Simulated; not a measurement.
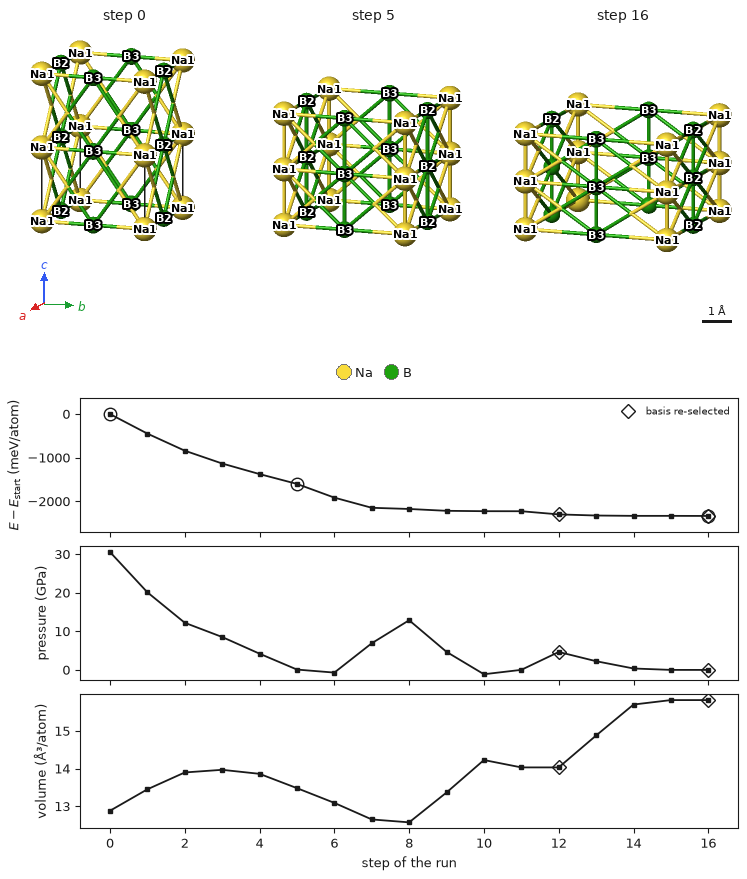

Frames of a relaxation of a crystal of NaB2 (a generated structure, set up in P4/mmm) (coarse preliminary run), marked on the history of the run. A ball-and-stick model of the cell of the calculation, repeated 1 × 1 × 2 with one cell outlined, seen slightly off an axis.

Theory: DFT PBE, scalar-relativistic, plane waves, PAW. Settings: plane-wave cutoff 420 eV; k-point mesh 4 × 4 × 6; occupations gaussian; smearing width 0.1 eV; no spin polarisation; cell and atoms relaxed; force threshold 0.04 eV/Å; at most 70 steps.

### What happens along the run?

No atom moves by more than 0.005 Å relative to the cell. The volume changes by +22.8 %, with a = b 3.831 → 5.276 Å (+37.7 %), c 2.634 → 1.705 Å (−35.3 %). Some distances before and after: B2–B2 2.634 → 1.705 Å, Na1–Na1 2.634 → 1.705 Å, Na1–B2 1.915 → 2.638 Å, Na1–B2 (another image) 3.256 → 3.141 Å. The space group stays P4/mmm (No. 123). Over 14 accepted moves (16 points after the start) the energy falls by 2334 meV per atom. All forces vanish by symmetry, so only the cell relaxes. Pressure: 30.59 GPa at the start and 0.00 GPa at the end. At 2 points the geometry stayed and the basis and grid were re-selected for the new cell (energy shift of 72.5 meV per atom at most each time). From step 0 to 5: volume +4.7 %, energy −1600 meV per atom. From step 5 to 16: volume +17.3 %, energy −734 meV per atom.

Limits of the set-up: the k-point mesh is coarse for a cell with partly filled bands.

Timing: the PBE cell relaxation behind this (3 atoms in its input) took 14 s (wall time) on one thread of Arm Neoverse V2, with a peak memory of 0.28 GiB. The command was `dft run input.yaml --threads 1 --pin off --max-ram 2560MiB --backend cpu --events-out ev --progress --plain --runs-dir out`. The host was shared, so the time is rough. The program was a development build.
